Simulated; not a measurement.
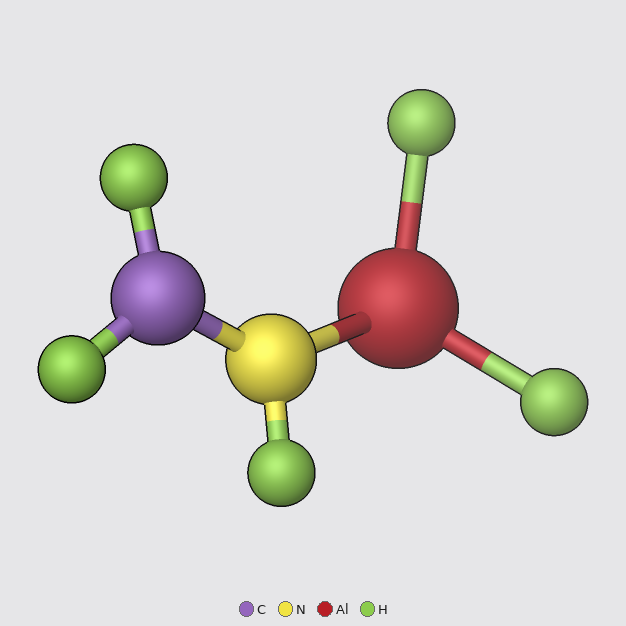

The species has charge −1 and is a spin singlet. Computed geometry: PBE0-D4/def2-TZVPD optimisation. No frequency run is at hand to confirm it as a minimum. Level of theory: RKS PBE0-D4/def2-TZVPPD.

What does the calculation give?

The species is CH₅AlN⁻.
- dispersion correction: −12.1 kJ/mol

The PBE0-D4/def2-TZVPPD run behind this (8 atoms in its input) took 3.6 s of wall time on 2 threads of Arm Neoverse V1. The host was shared with other jobs. The program was a development build.
